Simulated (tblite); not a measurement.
C$_{5}$H$_{6}$O$_{2}$Si: geometry relaxation (part 1 of 2)

System: C$_{5}$H$_{6}$O$_{2}$Si, SMILES C[SiH2]C#CC(=O)C=O.
Method: GFN2-xTB geometry optimisation, gas phase (tblite 0.8.0).

It belongs to a series of runs on one base structure; here: Ge replaced by Si.

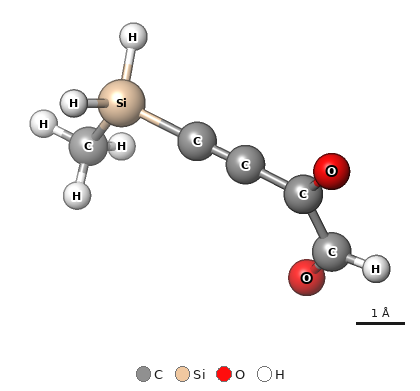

**Figure 1.** The starting structure (ball-and-stick view, seen at a tilt). Bond lengths as drawn: C–C 1.19 to 1.51 Å, C–H 1.09 to 1.11 Å, C–O 1.22 to 1.23 Å, C–Si 1.85 to 1.88 Å and H–Si 1.47 to 1.49 Å.

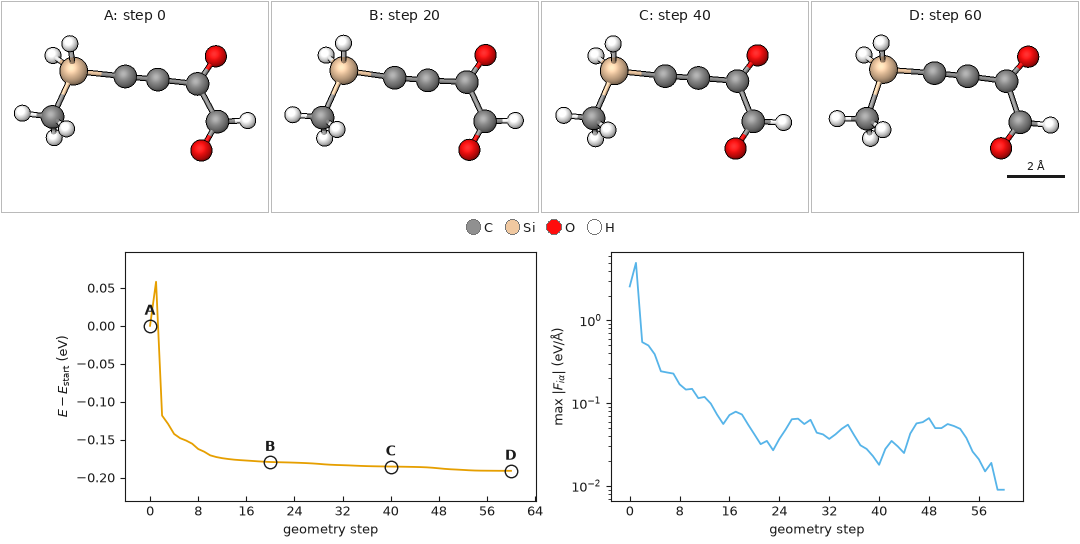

**Figure 2.** Frames of the relaxation (ball-and-stick view, seen at a tilt) above the curves, on which the letters mark them (steps are counted from 0).

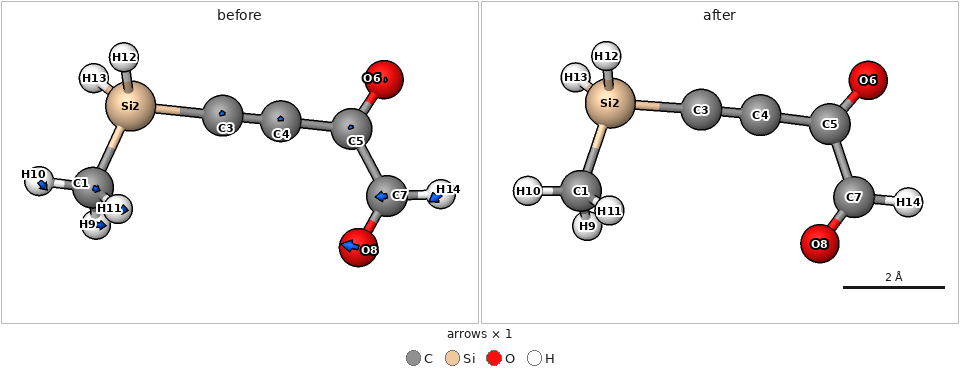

**Figure 3.** Before (left) and after (right) the relaxation, at one scale (ball-and-stick view, seen at a tilt). The blue arrows give the displacements, at true length. The energy falls by 0.191 eV in 60 geometry steps. The largest force component goes from 2.6 to 0.009 eV/Å. O8 moves most after the best rigid fit: 0.38 Å. By element the largest moves are O 0.38 Å, H 0.31 Å, C 0.27 Å, Si 0.06 Å. Among the contacts that change: C1–Si2 1.852 → 1.894 Å, C5–C7 1.506 → 1.532 Å, Si2–H12 1.489 → 1.466 Å, C4–C5 1.446 → 1.424 Å. Among the angles that change: C4–C5–C7 122.6° → 113.6°, C4–C5–O6 119.5° → 126.0°, H12–Si2–H13 107.5° → 112.1°. (Atoms are counted from 1 in the order of the input.)

The input and output of the run follow.

The input:
```
{"job": {"kind": "relax", "xc": "GFN2-xTB", "basis": "xTB"}, "charge": 0, "multiplicity": 1}
C     -2.603500    -0.989600    -0.047000
Si    -1.929100     0.726500    -0.223500
C     -0.045400     0.726300    -0.212900
C      1.146800     0.737800    -0.226000
C      2.593100     0.731300    -0.211700
O      3.202700     1.787900    -0.325700
C      3.398000    -0.536400    -0.099200
O      2.873300    -1.629200     0.016500
H     -2.282700    -1.630100    -0.871100
H     -3.710500    -0.972200    -0.042200
H     -2.289000    -1.456700     0.886100
H     -2.421100     1.559000     0.908200
H     -2.424700     1.330900    -1.464400
H      4.491600    -0.385900    -0.114300
```

The first line tells a small driver script what to run in tblite; the rest is the geometry in Å.

Launched with:
```bash
OMP_NUM_THREADS=1 python <driver script> task.json out
```

Output:
```
step      E/eV     max force
  0    -639.18692    2.672
  1    -639.12885    4.993
  2    -639.30519    0.655
  3    -639.31628    0.580
  4    -639.32947    0.400
  5    -639.33504    0.277
  6    -639.33818    0.253
  7    -639.34229    0.250
  8    -639.34927    0.208
  9    -639.35285    0.196
 10    -639.35765    0.154
 11    -639.35988    0.120
 12    -639.36141    0.130
 13    -639.36250    0.116
 14    -639.36338    0.084
 15    -639.36399    0.074
 16    -639.36451    0.074
 17    -639.36503    0.082
 18    -639.36559    0.078
 19    -639.36609    0.063
 20    -639.36644    0.048
 21    -639.36667    0.040
 22    -639.36685    0.040
 23    -639.36705    0.034
 24    -639.36730    0.047
 25    -639.36758    0.050
 26    -639.36791    0.067
 27    -639.36833    0.072
 28    -639.36889    0.061
 29    -639.36953    0.074
 30    -639.37004    0.060
 31    -639.37037    0.043
 32    -639.37061    0.041
 33    -639.37089    0.050
 34    -639.37124    0.053
 35    -639.37158    0.061
 36    -639.37185    0.044
 37    -639.37204    0.040
 38    -639.37219    0.038
 39    -639.37232    0.030
 40    -639.37243    0.023
 41    -639.37254    0.033
 42    -639.37267    0.036
 43    -639.37281    0.032
 44    -639.37296    0.031
 45    -639.37316    0.046
 46    -639.37349    0.068
 47    -639.37403    0.083
 48    -639.37476    0.077
 49    -639.37550    0.060
 50    -639.37605    0.051
 51    -639.37644    0.057
 52    -639.37687    0.054
 53    -639.37734    0.062
 54    -639.37768    0.049
 55    -639.37784    0.028
 56    -639.37791    0.026
 57    -639.37797    0.018
 58    -639.37803    0.021
 59    -639.37807    0.011
 60    -639.37808    0.010
```

Trajectory as extended XYZ (Å, eV, eV/Å), 34 of the 61 frames kept, from step=0 to step=60:
```
14
Properties=species:S:1:pos:R:3:forces:R:3 step=0 energy=-639.18692
C    -2.6035   -0.9896   -0.0470   -0.6670  -0.9250   0.0620
Si   -1.9291    0.7265   -0.2235    0.2560   1.1720   0.2170
C    -0.0454    0.7263   -0.2129   -2.3990  -0.0020  -0.0240
C     1.1468    0.7378   -0.2260    2.5750  -0.7010   0.1380
C     2.5931    0.7313   -0.2117    0.0380   1.7360  -0.3500
O     3.2027    1.7879   -0.3257   -0.1660  -0.4400   0.1010
C     3.3980   -0.5364   -0.0992   -1.2760  -1.7680   0.3020
O     2.8733   -1.6292    0.0165    0.8470   1.0690  -0.1470
H    -2.2827   -1.6301   -0.8711   -0.1000   0.0030   0.1660
H    -3.7105   -0.9722   -0.0422    0.6000  -0.0450  -0.0440
H    -2.2890   -1.4567    0.8861   -0.0140  -0.0290  -0.1120
H    -2.4211    1.5590    0.9082    0.2850  -0.1510  -0.1840
H    -2.4247    1.3309   -1.4644    0.1830   0.0090  -0.0910
H     4.4916   -0.3859   -0.1143   -0.1630   0.0700  -0.0350
14
Properties=species:S:1:pos:R:3:forces:R:3 step=2 energy=-639.30519
C    -2.6146   -1.0052   -0.0458    0.1360   0.0960   0.0100
Si   -1.9284    0.7479   -0.2191   -0.0440   0.1220   0.0810
C    -0.0552    0.7263   -0.2137   -0.0200   0.0090  -0.0260
C     1.1580    0.7229   -0.2229    0.0320  -0.4050   0.0920
C     2.5933    0.7563   -0.2178   -0.2150   0.0500  -0.0960
O     3.2062    1.7894   -0.3247    0.3600   0.5470  -0.0270
C     3.3821   -0.5523   -0.0951   -0.0870   0.3190   0.0200
O     2.8815   -1.6267    0.0155   -0.0950  -0.5370   0.0410
H    -2.2848   -1.6307   -0.8682   -0.0520  -0.1210   0.0120
H    -3.6999   -0.9735   -0.0431   -0.0020  -0.0870  -0.0290
H    -2.2892   -1.4579    0.8842    0.0010  -0.1180   0.0190
H    -2.4151    1.5564    0.9050    0.1770   0.0400   0.0470
H    -2.4207    1.3313   -1.4666    0.1540   0.0570  -0.1310
H     4.4863   -0.3846   -0.1150   -0.3440   0.0280  -0.0130
14
Properties=species:S:1:pos:R:3:forces:R:3 step=4 energy=-639.32947
C    -2.6105   -1.0034   -0.0452    0.0500   0.0290   0.0060
Si   -1.9303    0.7554   -0.2157    0.0520  -0.0560  -0.0660
C    -0.0537    0.7265   -0.2150   -0.3610  -0.0090  -0.0080
C     1.1567    0.7039   -0.2186    0.3910  -0.0810   0.0190
C     2.5902    0.7688   -0.2233    0.1350   0.2150  -0.0220
O     3.2165    1.8051   -0.3250   -0.1920  -0.1950   0.0190
C     3.3709   -0.5506   -0.0929   -0.1940  -0.0970  -0.0090
O     2.8828   -1.6390    0.0161    0.0250   0.1600  -0.0100
H    -2.2873   -1.6360   -0.8670   -0.0220  -0.0460   0.0350
H    -3.6981   -0.9775   -0.0445    0.0510  -0.0570  -0.0140
H    -2.2892   -1.4632    0.8847    0.0050  -0.0620  -0.0150
H    -2.4064    1.5584    0.9073    0.1260   0.1110   0.1300
H    -2.4130    1.3339   -1.4726    0.1580   0.0440  -0.0700
H     4.4706   -0.3829   -0.1156   -0.2230   0.0460   0.0040
14
Properties=species:S:1:pos:R:3:forces:R:3 step=5 energy=-639.33504
C    -2.6082   -1.0023   -0.0449    0.0090  -0.0310   0.0050
Si   -1.9306    0.7572   -0.2157    0.0460  -0.0630  -0.0610
C    -0.0550    0.7265   -0.2156   -0.0080  -0.0290  -0.0030
C     1.1585    0.6956   -0.2166    0.0580   0.0570  -0.0080
C     2.5920    0.7767   -0.2256   -0.1220  -0.2430   0.0550
O     3.2171    1.8076   -0.3248   -0.0460   0.0730  -0.0170
C     3.3640   -0.5501   -0.0925   -0.1280  -0.1030  -0.0280
O     2.8830   -1.6421    0.0163   -0.0320   0.2420  -0.0130
H    -2.2886   -1.6387   -0.8659   -0.0020  -0.0180   0.0360
H    -3.6964   -0.9800   -0.0453    0.0550  -0.0380  -0.0060
H    -2.2891   -1.4662    0.8845    0.0100  -0.0320  -0.0250
H    -2.4009    1.5611    0.9105    0.1230   0.0970   0.1050
H    -2.4072    1.3356   -1.4760    0.1520   0.0370  -0.0470
H     4.4608   -0.3814   -0.1157   -0.1160   0.0500   0.0080
14
Properties=species:S:1:pos:R:3:forces:R:3 step=7 energy=-639.34229
C    -2.6052   -1.0028   -0.0443   -0.0080  -0.0560   0.0010
Si   -1.9289    0.7565   -0.2178    0.0170   0.0210   0.0430
C    -0.0544    0.7248   -0.2164    0.0970  -0.0430   0.0000
C     1.1600    0.6902   -0.2151   -0.1540   0.1140  -0.0170
C     2.5895    0.7763   -0.2256   -0.0860  -0.0900   0.0350
O     3.2135    1.8103   -0.3251   -0.1000  -0.0670  -0.0020
C     3.3536   -0.5494   -0.0939    0.0680   0.1790  -0.0380
O     2.8787   -1.6390    0.0165   -0.2280  -0.1020   0.0160
H    -2.2898   -1.6424   -0.8633    0.0330  -0.0170  -0.0040
H    -3.6924   -0.9843   -0.0463    0.0060  -0.0130   0.0060
H    -2.2884   -1.4709    0.8833    0.0270  -0.0100   0.0000
H    -2.3887    1.5681    0.9181    0.1490   0.0080  -0.0220
H    -2.3937    1.3392   -1.4818    0.1380   0.0220  -0.0170
H     4.4456   -0.3773   -0.1156    0.0410   0.0540   0.0000
14
Properties=species:S:1:pos:R:3:forces:R:3 step=9 energy=-639.35285
C    -2.6007   -1.0071   -0.0434    0.0040   0.0030  -0.0100
Si   -1.9244    0.7560   -0.2180   -0.0480   0.0370   0.0850
C    -0.0546    0.7185   -0.2175   -0.1220  -0.0370   0.0070
C     1.1570    0.6914   -0.2141   -0.1260   0.0340   0.0000
C     2.5795    0.7710   -0.2231   -0.0730   0.0860  -0.0360
O     3.1982    1.8075   -0.3256    0.0400   0.0650   0.0010
C     3.3380   -0.5438   -0.0979    0.0000  -0.1050   0.0560
O     2.8569   -1.6328    0.0169   -0.1050  -0.0060  -0.0140
H    -2.2885   -1.6499   -0.8599    0.0720  -0.0080  -0.0540
H    -3.6861   -0.9922   -0.0472   -0.0590   0.0090   0.0200
H    -2.2847   -1.4791    0.8817    0.0410   0.0130   0.0370
H    -2.3567    1.5800    0.9283    0.1310  -0.0720  -0.1270
H    -2.3603    1.3466   -1.4919    0.1000  -0.0100   0.0490
H     4.4258   -0.3665   -0.1154    0.1460  -0.0090  -0.0150
14
Properties=species:S:1:pos:R:3:forces:R:3 step=11 energy=-639.35988
C    -2.5974   -1.0108   -0.0433   -0.0220  -0.0080  -0.0050
Si   -1.9246    0.7563   -0.2143   -0.0740  -0.0870  -0.0380
C    -0.0632    0.7109   -0.2178   -0.0860  -0.0360   0.0180
C     1.1470    0.6948   -0.2135    0.0010   0.0070  -0.0050
C     2.5679    0.7732   -0.2236    0.0150   0.0830  -0.0270
O     3.1884    1.8089   -0.3258    0.0430   0.0630  -0.0010
C     3.3266   -0.5446   -0.0974   -0.0300  -0.0370   0.0410
O     2.8331   -1.6288    0.0163    0.0370   0.0490  -0.0170
H    -2.2826   -1.6553   -0.8603    0.0480   0.0520  -0.0110
H    -3.6845   -0.9979   -0.0465   -0.0110  -0.0050   0.0190
H    -2.2791   -1.4840    0.8824    0.0210   0.0470  -0.0040
H    -2.3234    1.5852    0.9288    0.0300  -0.0020  -0.0180
H    -2.3274    1.3515   -1.4960    0.0350  -0.0110   0.0500
H     4.4185   -0.3599   -0.1162   -0.0070  -0.1150  -0.0010
14
Properties=species:S:1:pos:R:3:forces:R:3 step=13 energy=-639.36250
C    -2.5982   -1.0129   -0.0437   -0.0290  -0.0250   0.0030
Si   -1.9294    0.7517   -0.2144    0.0050  -0.0480  -0.0210
C    -0.0694    0.7059   -0.2166    0.0530  -0.0410   0.0150
C     1.1416    0.6972   -0.2138    0.0270   0.0300  -0.0160
C     2.5648    0.7792   -0.2253    0.0180   0.0090   0.0190
O     3.1882    1.8134   -0.3260   -0.0080   0.0110  -0.0070
C     3.3228   -0.5447   -0.0949   -0.0130   0.0830  -0.0180
O     2.8264   -1.6271    0.0153    0.0090   0.0140   0.0000
H    -2.2772   -1.6535   -0.8616    0.0160   0.0400   0.0030
H    -3.6853   -1.0000   -0.0450   -0.0040  -0.0360   0.0070
H    -2.2759   -1.4822    0.8827    0.0090   0.0300  -0.0090
H    -2.3111    1.5859    0.9267   -0.0130   0.0210   0.0270
H    -2.3153    1.3523   -1.4940   -0.0120   0.0110  -0.0150
H     4.4173   -0.3656   -0.1165   -0.0590  -0.0990   0.0120
14
Properties=species:S:1:pos:R:3:forces:R:3 step=15 energy=-639.36399
C    -2.6002   -1.0154   -0.0437   -0.0050   0.0070   0.0030
Si   -1.9316    0.7465   -0.2154    0.0530   0.0470   0.0210
C    -0.0707    0.7000   -0.2149    0.0560  -0.0380   0.0070
C     1.1405    0.7005   -0.2150    0.0210   0.0260  -0.0090
C     2.5638    0.7838   -0.2253    0.0100   0.0000   0.0170
O     3.1879    1.8173   -0.3267   -0.0070   0.0110  -0.0060
C     3.3189   -0.5413   -0.0943   -0.0060   0.0220  -0.0210
O     2.8227   -1.6240    0.0145   -0.0540   0.0060   0.0050
H    -2.2729   -1.6502   -0.8625   -0.0030  -0.0020  -0.0060
H    -3.6865   -1.0039   -0.0436   -0.0220  -0.0520  -0.0010
H    -2.2732   -1.4794    0.8826    0.0050  -0.0030   0.0090
H    -2.3041    1.5874    0.9267   -0.0170  -0.0060  -0.0010
H    -2.3086    1.3535   -1.4937   -0.0260   0.0070  -0.0270
H     4.4132   -0.3752   -0.1160   -0.0060  -0.0240   0.0080
14
Properties=species:S:1:pos:R:3:forces:R:3 step=16 energy=-639.36451
C    -2.6010   -1.0161   -0.0436    0.0080   0.0250   0.0020
Si   -1.9308    0.7456   -0.2154    0.0420   0.0580   0.0170
C    -0.0698    0.6967   -0.2141    0.0250  -0.0320   0.0040
C     1.1412    0.7023   -0.2157    0.0170   0.0140  -0.0010
C     2.5638    0.7854   -0.2247    0.0140   0.0120   0.0010
O     3.1873    1.8190   -0.3271    0.0090   0.0200  -0.0020
C     3.3169   -0.5396   -0.0947   -0.0040  -0.0280  -0.0060
O     2.8200   -1.6222    0.0144   -0.0720   0.0130   0.0020
H    -2.2715   -1.6490   -0.8628   -0.0090  -0.0110  -0.0050
H    -3.6873   -1.0068   -0.0431   -0.0160  -0.0490  -0.0030
H    -2.2720   -1.4786    0.8827    0.0020  -0.0110   0.0090
H    -2.3019    1.5880    0.9271   -0.0140  -0.0140  -0.0110
H    -2.3067    1.3542   -1.4945   -0.0210  -0.0010  -0.0110
H     4.4111   -0.3793   -0.1155    0.0210   0.0050   0.0030
14
Properties=species:S:1:pos:R:3:forces:R:3 step=18 energy=-639.36559
C    -2.6022   -1.0161   -0.0433    0.0210   0.0300  -0.0010
Si   -1.9275    0.7467   -0.2150   -0.0150   0.0100  -0.0140
C    -0.0669    0.6881   -0.2122   -0.0240  -0.0090  -0.0030
C     1.1435    0.7069   -0.2170    0.0070  -0.0100   0.0140
C     2.5649    0.7896   -0.2239    0.0260   0.0220  -0.0300
O     3.1870    1.8237   -0.3280    0.0420   0.0190   0.0070
C     3.3128   -0.5378   -0.0957    0.0000  -0.0640   0.0210
O     2.8095   -1.6178    0.0141   -0.0730   0.0280  -0.0060
H    -2.2691   -1.6471   -0.8635   -0.0150  -0.0050   0.0140
H    -3.6895   -1.0158   -0.0423    0.0250  -0.0180  -0.0040
H    -2.2697   -1.4773    0.8832   -0.0060  -0.0080  -0.0110
H    -2.2980    1.5887    0.9273   -0.0120  -0.0070  -0.0060
H    -2.3036    1.3554   -1.4964   -0.0060  -0.0150   0.0240
H     4.4079   -0.3875   -0.1145    0.0330   0.0270  -0.0060
14
Properties=species:S:1:pos:R:3:forces:R:3 step=20 energy=-639.36644
C    -2.6021   -1.0146   -0.0431    0.0130  -0.0070  -0.0010
Si   -1.9255    0.7482   -0.2152   -0.0300  -0.0360  -0.0120
C    -0.0648    0.6802   -0.2107   -0.0090   0.0150  -0.0080
C     1.1455    0.7104   -0.2173    0.0000  -0.0080   0.0120
C     2.5675    0.7944   -0.2249    0.0130   0.0020  -0.0190
O     3.1896    1.8285   -0.3283    0.0420  -0.0150   0.0070
C     3.3099   -0.5385   -0.0955   -0.0050   0.0070   0.0080
O     2.7956   -1.6132    0.0136   -0.0340   0.0260  -0.0040
H    -2.2680   -1.6456   -0.8633   -0.0040  -0.0010   0.0140
H    -3.6897   -1.0245   -0.0419    0.0380   0.0210  -0.0030
H    -2.2680   -1.4766    0.8829   -0.0010   0.0010  -0.0150
H    -2.2959    1.5887    0.9270   -0.0120   0.0050   0.0050
H    -2.3019    1.3556   -1.4966   -0.0020  -0.0090   0.0170
H     4.4071   -0.3934   -0.1139   -0.0080  -0.0010  -0.0010
14
Properties=species:S:1:pos:R:3:forces:R:3 step=22 energy=-639.36685
C    -2.6011   -1.0143   -0.0431    0.0070  -0.0230  -0.0010
Si   -1.9262    0.7472   -0.2156    0.0100  -0.0100   0.0140
C    -0.0644    0.6783   -0.2107    0.0120   0.0210  -0.0070
C     1.1463    0.7113   -0.2167   -0.0010   0.0100  -0.0010
C     2.5694    0.7964   -0.2264   -0.0070  -0.0040   0.0080
O     3.1936    1.8294   -0.3280    0.0200  -0.0230   0.0000
C     3.3087   -0.5385   -0.0950   -0.0150   0.0350  -0.0130
O     2.7880   -1.6101    0.0132   -0.0100   0.0100   0.0020
H    -2.2679   -1.6453   -0.8625    0.0120  -0.0150  -0.0090
H    -3.6878   -1.0264   -0.0420    0.0030   0.0290  -0.0010
H    -2.2675   -1.4764    0.8821    0.0110  -0.0070   0.0080
H    -2.2965    1.5886    0.9268   -0.0090  -0.0020  -0.0040
H    -2.3021    1.3550   -1.4956   -0.0070  -0.0010  -0.0020
H     4.4067   -0.3956   -0.1137   -0.0260  -0.0200   0.0050
14
Properties=species:S:1:pos:R:3:forces:R:3 step=24 energy=-639.36730
C    -2.5992   -1.0159   -0.0431    0.0080  -0.0130   0.0000
Si   -1.9262    0.7451   -0.2151    0.0370   0.0240   0.0160
C    -0.0634    0.6780   -0.2113    0.0110   0.0240  -0.0030
C     1.1474    0.7133   -0.2160    0.0000   0.0360  -0.0110
C     2.5709    0.7985   -0.2275   -0.0120   0.0100   0.0200
O     3.1997    1.8287   -0.3277   -0.0050   0.0040  -0.0070
C     3.3054   -0.5365   -0.0955   -0.0220  -0.0110  -0.0130
O     2.7785   -1.6051    0.0129   -0.0010  -0.0150   0.0050
H    -2.2666   -1.6465   -0.8623    0.0180  -0.0260  -0.0200
H    -3.6852   -1.0262   -0.0422   -0.0210   0.0200   0.0010
H    -2.2658   -1.4770    0.8820    0.0150  -0.0190   0.0220
H    -2.2975    1.5885    0.9264   -0.0040  -0.0130  -0.0110
H    -2.3025    1.3542   -1.4945   -0.0070  -0.0040  -0.0020
H     4.4037   -0.3997   -0.1131   -0.0170  -0.0160   0.0050
14
Properties=species:S:1:pos:R:3:forces:R:3 step=25 energy=-639.36758
C    -2.5978   -1.0174   -0.0432    0.0100  -0.0020   0.0000
Si   -1.9251    0.7441   -0.2145    0.0320   0.0250   0.0040
C    -0.0623    0.6781   -0.2117    0.0030   0.0270   0.0000
C     1.1483    0.7159   -0.2159    0.0020   0.0480  -0.0140
C     2.5717    0.8004   -0.2277   -0.0060   0.0180   0.0160
O     3.2039    1.8285   -0.3278   -0.0160   0.0220  -0.0080
C     3.3023   -0.5352   -0.0962   -0.0200  -0.0430  -0.0020
O     2.7712   -1.6017    0.0127    0.0000  -0.0290   0.0030
H    -2.2651   -1.6479   -0.8627    0.0130  -0.0230  -0.0120
H    -3.6840   -1.0258   -0.0423   -0.0150   0.0120   0.0010
H    -2.2641   -1.4778    0.8824    0.0100  -0.0220   0.0160
H    -2.2980    1.5882    0.9260   -0.0020  -0.0150  -0.0090
H    -2.3026    1.3536   -1.4939   -0.0040  -0.0080   0.0030
H     4.4009   -0.4034   -0.1125   -0.0090  -0.0100   0.0020
```

Timing: the GFN2-xTB geometry optimisation behind this (14 atoms in its input) took 0.55 s (wall time) on one thread of Intel Xeon at 2.7 GHz, with a peak memory of 0.18 GiB. The host was shared with other jobs.
